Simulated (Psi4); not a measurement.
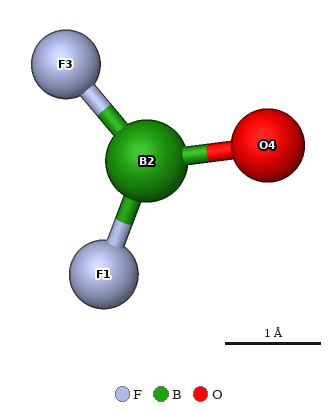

Fig. 1: The structure (ball-and-stick view, seen at a tilt; atoms are numbered from 1 in the order of the input). Bond lengths as drawn: B–F 1.32 to 1.33 Å and B–O 1.34 Å.

## Single-point calculation, with input and output: BOF₂

BOF₂, multiplicity 2, computed with B3LYP/def2-SVP, UKS, dispersion D3(BJ) (Psi4 1.11).

Input file (calc.py):
```python
import psi4

psi4.set_memory(1600000000)
psi4.set_num_threads(1)
psi4.core.set_output_file('output.dat', False)

geom = psi4.geometry("""
0 2
F      3.10784358    -3.65888772     2.06320298
B      1.10681259    -2.38426745     1.29956466
F     -1.14838657    -3.38997969     1.74308338
O      1.37307500    -0.15949288     0.12245425
units bohr
symmetry c1
""")

psi4.set_options({
    'reference': 'uks',
})

e_tot, wfn = psi4.energy("b3lyp-d3bj/def2-SVP", return_wfn=True)
print('E =', round(e_tot, 9))
```

Command:
```bash
python calc.py
```

The program's output:
```
=> Loading Basis Set <=

    Name: DEF2-SVP
    Role: ORBITAL
    Keyword: BASIS

   => B3LYP-D3(BJ): Empirical Dispersion <=

        s6 =       1.000000
        s8 =       1.988900
        a1 =       0.398100
        a2 =       4.421100

         ---------------------------------------------------------
                                   SCF
                              UKS Reference
                        1 Threads,   1525 MiB Core
         ---------------------------------------------------------

  ==> Geometry <==

    Molecular point group: c1
    Full point group: C1

    Geometry (in Bohr), charge = 0, multiplicity = 2:

       Center              X                  Y                   Z               Mass
    ------------   -----------------  -----------------  -----------------  -----------------
         F            2.009799233870    -1.155582194527     0.700465846359    18.998403162730
         B            0.008768243870     0.119038075473    -0.063172473641    11.009305360000
         F           -2.246430916130    -0.886674164527     0.380346246359    18.998403162730
         O            0.275030653870     2.343812645473    -1.240282883641    15.994914619570

  Running in c1 symmetry.

  Rotational constants: A =      0.36559  B =      0.34556  C =      0.17765 [cm^-1]
  Rotational constants: A =  10959.99111  B =  10359.71204  C =   5325.70041 [MHz]
  Nuclear repulsion =  103.582293829588053

  Charge       = 0
  Multiplicity = 2
  Electrons    = 31
  Nalpha       = 16
  Nbeta        = 15

  ==> Algorithm <==

  SCF Algorithm Type is DF.
  DIIS enabled.
  MOM disabled.
  Fractional occupation disabled.
  Guess Type is SAD.
  Energy threshold   = 1.00e-06
  Density threshold  = 1.00e-06
  Integral threshold = 1.00e-12

  ==> Primary Basis <==

  Basis Set: DEF2-SVP
    Blend: DEF2-SVP
    Number of shells: 24
    Number of basis functions: 56
    Number of Cartesian functions: 60
    Spherical Harmonics?: true
    Max angular momentum: 2

  ==> DFT Potential <==

   => LibXC <=

    Version 7.1.2

   => Composite Functional: B3LYP-D3BJ2B <=

    B3LYP-d3bj2b Hyb-GGA Exchange-Correlation Functional

    Deriv               =              1
    GGA                 =           TRUE
    Meta                =          FALSE

    Exchange Hybrid     =           TRUE
    MP2 Hybrid          =          FALSE

   => Exchange Functionals <=

    0.0800   Slater exchange
    0.7200         Becke 88

   => Exact (HF) Exchange <=

    0.2000               HF

   => Correlation Functionals <=

    0.1900   Vosko, Wilk & Nusair (VWN5_RPA)
    0.8100   Lee, Yang & Parr

   => LibXC Density Thresholds  <==

    XC_HYB_GGA_XC_B3LYP:  1.00E-15

   => Molecular Quadrature <=

    Radial Scheme          =       TREUTLER
    Pruning Scheme         =           NONE
    Nuclear Scheme         =       TREUTLER

    Blocking Scheme        =         OCTREE
    BS radius alpha        =              1
    Pruning alpha          =              1
    Radial Points          =             75
    Spherical Points       =            302
    Total Points           =          87455
    Total Blocks           =            717
    Max Points             =            256
    Max Functions          =             55
    Weights Tolerance      =       1.00E-15

   => Loading Basis Set <=

    Name: (DEF2-SVP AUX)
    Role: JKFIT
    Keyword: DF_BASIS_SCF

  ==> Integral Setup <==

  DFHelper Memory: AOs need 0.008 GiB; user supplied 0.994 GiB.
  SCF_SUBTYPE=INCORE selected. In-core MEM_DF algorithm will be used.
  Using in-core AOs.

  ==> MemDFJK: Density-Fitted J/K Matrices <==

    J tasked:                   Yes
    K tasked:                   Yes
    wK tasked:                   No
    Memory [MiB]:              1017
    Algorithm:                 Core
    Schwarz Cutoff:           1E-12
    Mask sparsity (%):       0.1913
    Fitting Condition:        1E-10

   => Auxiliary Basis Set <=

  Basis Set: (DEF2-SVP AUX)
    Blend: DEF2-UNIVERSAL-JKFIT
    Number of shells: 100
    Number of basis functions: 306
    Number of Cartesian functions: 368
    Spherical Harmonics?: true
    Max angular momentum: 4

  Cached 100.0% of DFT collocation blocks in 0.124 [GiB].

  Minimum eigenvalue in the overlap matrix is 2.0015619762E-02.
  Reciprocal condition number of the overlap matrix is 5.5592849953E-03.
    Using symmetric orthogonalization.

  ==> Pre-Iterations <==

  SCF Guess: Superposition of Atomic Densities via on-the-fly atomic UHF (no occupation information).

   -------------------------
    Irrep   Nso     Nmo
   -------------------------
     A         56      56
   -------------------------
    Total      56      56
   -------------------------

  ==> Iterations <==

                           Total Energy        Delta E     RMS |[F,P]|

   @DF-UKS iter SAD:  -298.98119859416408   -2.98981e+02   0.00000e+00
   @DF-UKS iter   1:  -299.53137750498712   -5.50179e-01   8.77952e-03 ADIIS/DIIS
   @DF-UKS iter   2:  -299.49246733325509    3.89102e-02   1.08511e-02 ADIIS/DIIS
   @DF-UKS iter   3:  -299.61850446680694   -1.26037e-01   7.74366e-04 ADIIS/DIIS
   @DF-UKS iter   4:  -299.61941660178996   -9.12135e-04   2.42183e-04 ADIIS/DIIS
   @DF-UKS iter   5:  -299.61947760472287   -6.10029e-05   2.16291e-04 ADIIS/DIIS
   @DF-UKS iter   6:  -299.61953547664530   -5.78719e-05   1.99590e-05 DIIS
   @DF-UKS iter   7:  -299.61953674786798   -1.27122e-06   4.44041e-06 DIIS
   @DF-UKS iter   8:  -299.61953680520520   -5.73372e-08   1.18064e-06 DIIS
   @DF-UKS iter   9:  -299.61953680660758   -1.40238e-09   1.10599e-06 DIIS
   @DF-UKS iter  10:  -299.61953680795239   -1.34480e-09   1.60703e-07 DIIS
  Energy and wave function converged.

  ==> Post-Iterations <==

   Electrons on quadrature grid:
      Nalpha   =   16.0000018011 ; deviation = 1.801e-06
      Nbeta    =   15.0000018440 ; deviation = 1.844e-06
      Ntotal   =   31.0000036450 ; deviation = 3.645e-06

   @Spin Contamination Metric:   2.633446467E-03
   @S^2 Expected:                7.500000000E-01
   @S^2 Observed:                7.526334465E-01
   @S   Expected:                5.000000000E-01
   @S   Observed:                5.000000000E-01

    Orbital Energies [Eh]
    ---------------------

    Alpha Occupied:

       1A    -24.724178     2A    -24.722659     3A    -19.244638
       4A     -6.901865     5A     -1.241109     6A     -1.210629
       7A     -1.054575     8A     -0.592842     9A     -0.570015
      10A     -0.528269    11A     -0.519344    12A     -0.467044
      13A     -0.455774    14A     -0.451039    15A     -0.426840
      16A     -0.404701

    Alpha Virtual:

      17A      0.035186    18A      0.051751    19A      0.180570
      20A      0.188997    21A      0.251489    22A      0.375339
      23A      0.439625    24A      0.483882    25A      0.831100
      26A      0.905000    27A      0.924829    28A      1.024318
      29A      1.055163    30A      1.081200    31A      1.096303
      32A      1.124525    33A      1.208155    34A      1.279279
      35A      1.308290    36A      1.333675    37A      1.361768
      38A      1.485021    39A      1.536402    40A      1.715079
      41A      1.732755    42A      2.515265    43A      2.532236
      44A      2.747172    45A      2.801619    46A      3.015144
      47A      3.021853    48A      3.041967    49A      3.055624
      50A      3.231994    51A      3.307504    52A      3.349795
      53A      3.380272    54A      3.687267    55A      3.802991
      56A      3.853684

    Beta Occupied:

       1A    -24.722770     2A    -24.721363     3A    -19.219877
       4A     -6.902716     5A     -1.237737     6A     -1.207400
       7A     -0.988732     8A     -0.589740     9A     -0.555001
      10A     -0.517200    11A     -0.511434    12A     -0.454833
      13A     -0.440767    14A     -0.433774    15A     -0.380992

    Beta Virtual:

      16A     -0.224653    17A      0.037663    18A      0.054798
      19A      0.192893    20A      0.196063    21A      0.250216
      22A      0.378765    23A      0.448473    24A      0.492556
      25A      0.844383    26A      0.939747    27A      0.974537
      28A      1.024135    29A      1.057460    30A      1.081512
      31A      1.115016    32A      1.139843    33A      1.208817
      34A      1.284144    35A      1.309637    36A      1.340212
      37A      1.365731    38A      1.492462    39A      1.541208
      40A      1.723896    41A      1.743919    42A      2.592468
      43A      2.618182    44A      2.793263    45A      2.812545
      46A      3.016793    47A      3.023522    48A      3.045446
      49A      3.060799    50A      3.258363    51A      3.309089
      52A      3.369775    53A      3.383307    54A      3.692422
      55A      3.809849    56A      3.856768

    Final Occupation by Irrep:
              A
    DOCC [    15 ]
    SOCC [     1 ]
    NA   [    16 ]
    NB   [    15 ]

  @DF-UKS Final Energy:  -299.61953680795239

   => Energetics <=

    Nuclear Repulsion Energy =            103.5822938295880533
    One-Electron Energy =                -620.5035651470344646
    Two-Electron Energy =                 244.4668979180077883
    DFT Exchange-Correlation Energy =     -27.1628569814627454
    Empirical Dispersion Energy =          -0.0023064270509285
    VV10 Nonlocal Energy =                  0.0000000000000000
    Total Energy =                       -299.6195368079523291

  UHF NO Occupations:
  HONO-2 :   14  A 1.9995179
  HONO-1 :   15  A 1.9994778
  HONO-0 :   16  A 1.0000000
  LUNO+0 :   17  A 0.0005222
  LUNO+1 :   18  A 0.0004821
  LUNO+2 :   19  A 0.0001959
  LUNO+3 :   20  A 0.0001023

Computation Completed

Properties will be evaluated at   0.000000,   0.000000,   0.000000 [a0]

Properties computed using the SCF density matrix

 Multipole Moments:

 ------------------------------------------------------------------------------------
     Multipole            Electronic (a.u.)      Nuclear  (a.u.)        Total (a.u.)
 ------------------------------------------------------------------------------------

 L = 1.  Multiply by 2.5417464519 to convert [e a0] to [Debye]
 Dipole X            :         -0.1084655            0.1144013            0.0059358
 Dipole Y            :         -0.9300111            0.9653843            0.0353732
 Dipole Z            :          0.4922083           -0.5108166           -0.0186083
 Magnitude           :                                                    0.0404075

 ------------------------------------------------------------------------------------

	total time  =          4 seconds =       0.07 minutes
```

Standard output:
```
E = -299.619536808
```

Results in brief:

- outcome: converged
- total energy: −299.619537 hartree
- dispersion energy: −0.002306 hartree
- basis functions: 56
- ⟨S²⟩: 0.753
- dipole moment: 0.10 D
- hardware: 1 thread of Intel Xeon @ 2.90GHz (Ice Lake), 64 GiB of memory available, shared host
- wall time: 6 s
- peak memory: 0.34 GiB
